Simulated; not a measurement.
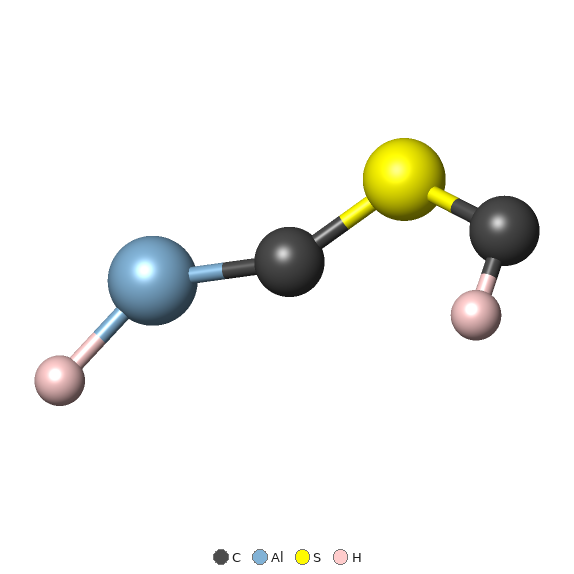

Figure made from data computed with an electronic-structure code.

Charge −1, singlet.

> Give the formula.

C₂H₂AlS⁻, 6 atoms: 2 carbon, 2 hydrogen, 1 aluminium and 1 sulfur.

> How many bonds of each kind are drawn?

2 C–S, 1 C–Al, 1 C–H, 1 Al–H. Sticks follow a distance rule.

> What is the point group of this geometry?

Cs.

Cost: the run behind this (6 atoms in its input) needed 27 s of wall time on 2 threads of Intel Xeon 6975P-C. The host was shared, and the program was a development build.
